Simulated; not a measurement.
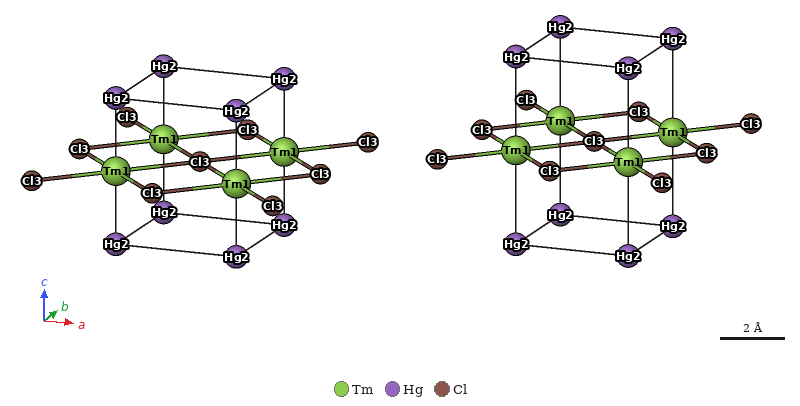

Two geometries of solid TmHgCl (a generated structure, set up in P4/mmm) (coarse preliminary run), drawn at one scale. One is the start of a relaxation, the other its converged end. A ball-and-stick model of the cell of the calculation, seen slightly off an axis.

Method: DFT PBE, scalar-relativistic, plane waves, PAW; 4f electrons in the core of a trivalent norm-conserving potential. Settings: plane-wave cutoff 690 eV; k-point mesh 4 × 4 × 4; occupations gaussian; smearing width 0.1 eV; no spin polarisation; cell and atoms relaxed; force threshold 0.04 eV/Å; at most 70 steps.

Question: Which geometry has the lower energy?

Answer: The right one is the relaxed one. The atoms keep their places relative to the cell (all moves are under 0.005 Å). The volume changes by +11.6 %, with a = b 4.055 → 3.781 Å (−6.8 %), c 4.743 → 6.089 Å (+28.4 %). Near-neighbour distances that change, for instance: Tm1–Hg2 2.372 → 3.045 Å, Tm1–Cl3 2.867 → 2.674 Å. The space group stays P4/mmm (No. 123). After 8 accepted moves (10 points after the start) the energy has fallen by 2.635 eV per cell of the calculation. All forces vanish by symmetry, so only the cell relaxes. Pressure: 16.46 GPa at the start and 0.08 GPa at the end. At 2 points the geometry stayed and the basis and grid were re-selected for the new cell (energy shift of 86.4 meV per cell of the calculation at most each time).

Limits of the set-up: the k-point mesh is coarse for a cell with partly filled bands.

Cost: the PBE cell relaxation behind this (3 atoms in its input) took 95 s (wall time) on one thread of Intel Xeon at 2.5 GHz (Skylake/Cascade Lake), with a peak memory of 0.44 GiB. Launch command: `dft run input.yaml --threads 1 --pin off --max-ram 2560MiB --backend cpu --events-out ev --progress --plain --runs-dir out`. The host was shared with other jobs. The program was a development build.
